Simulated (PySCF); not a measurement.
## Single-point calculation of LaH3O3

System: LaH3O3 (La(OH)3).
Method: RKS PBE0, La lcecp-1-SVP with ECP46, O def2-SVP, H def2-SVP; non-relativistic Hamiltonian with a scalar-relativistic core potential; density fitting (PySCF 2.14.0).

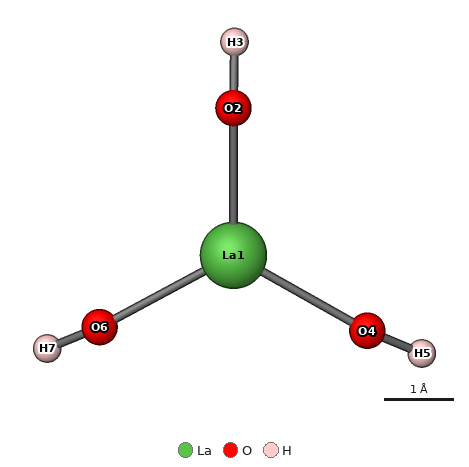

The structure as given in the input (ball-and-stick view, seen at a tilt; atoms are numbered from 1 in the order of the input). Sticks mark near contacts.

The input:
```python
mol = gto.M(atom='''
La     0.00000     0.00000     0.00000
O      2.25280     0.00000     0.00000
H      3.15280     0.00000     0.35000
O     -1.12640     1.95100     0.00000
H     -1.57640     2.73040     0.35000
O     -1.12640    -1.95100     0.00000
H     -1.57640    -2.73040     0.35000''',
    basis={'La': 'lcecp-1-SVP', 'O': 'def2-SVP', 'H': 'def2-SVP'},
    ecp={'La': 'lcecp-1-SVP'},
    charge=0, spin=0)
mf = dft.RKS(mol, xc='PBE0')
mf.grids.atom_grid = (50, 194)  # f atoms: at least (60, 302), unpruned
mf = mf.density_fit()  # La AutoAux, O def2-universal-JKFIT, H def2-universal-JKFIT
mf.conv_tol = 1e-08; mf.max_cycle = 55
mf.kernel(dm0)
```

The script is an equivalent of the set-up of the self-consistent field. The run itself was carried out by a driver, which started from the orbitals of the step before it where there was one and computed the further properties.

Run on 2 threads of Intel Xeon @ 2.50GHz (Skylake/Cascade Lake), 32 GiB of memory available, shared host.

Command:
```bash
OMP_NUM_THREADS=2 python <driver script>
```

Output:
```
init E= -263.045509906053
  HOMO = -0.302555021055059  LUMO = -0.0887200584336725  gap/eV = 5.81875
cycle= 1 E= -258.773184261056  delta_E= 4.27  |g|= 0.363  |ddm|= 2.56
  HOMO = -0.225629758746033  LUMO = -0.0518435725397843  gap/eV = 4.72896
cycle= 2 E= -258.768492352686  delta_E= 0.00469  |g|= 0.425  |ddm|= 0.649
  HOMO = -0.276802864451516  LUMO = -0.0538141061232729  gap/eV = 6.06783
cycle= 3 E= -258.799921263076  delta_E= -0.0314  |g|= 0.126  |ddm|= 0.349
  HOMO = -0.26747466892061  LUMO = -0.0579137349303842  gap/eV = 5.70244
cycle= 4 E= -258.803081681181  delta_E= -0.00316  |g|= 0.0226  |ddm|= 0.102
  HOMO = -0.268712713420051  LUMO = -0.0560754581200058  gap/eV = 5.78615
cycle= 5 E= -258.803205742464  delta_E= -0.000124  |g|= 0.00189  |ddm|= 0.0256
  HOMO = -0.269005721275616  LUMO = -0.05643568722952  gap/eV = 5.78433
cycle= 6 E= -258.803206854732  delta_E= -1.11e-06  |g|= 0.00032  |ddm|= 0.00348
  HOMO = -0.269044023786583  LUMO = -0.0564403120290642  gap/eV = 5.78524
cycle= 7 E= -258.803206879031  delta_E= -2.43e-08  |g|= 7.65e-05  |ddm|= 0.000344
  HOMO = -0.269046391180319  LUMO = -0.0564341349266648  gap/eV = 5.78547
cycle= 8 E= -258.803206880922  delta_E= -1.89e-09  |g|= 6.63e-06  |ddm|= 0.00011
  HOMO = -0.26904657969416  LUMO = -0.0564346543004213  gap/eV = 5.78547
Extra cycle  E= -258.803206880936  delta_E= -1.45e-11  |g|= 4.69e-06  |ddm|= 1.44e-05
converged SCF energy = -258.803206880936
```

Key numbers:

```json
{"quantity": "outcome", "value": "converged"}
{"quantity": "total energy", "value": "−258.803207 hartree"}
{"quantity": "HOMO", "value": "−7.32 eV"}
{"quantity": "LUMO", "value": "−1.54 eV"}
{"quantity": "dipole moment", "value": "1.85 D"}
{"quantity": "wall time", "value": "3.6 s (CPU time 7.1 s)"}
{"quantity": "peak memory", "value": "0.51 GiB"}
```
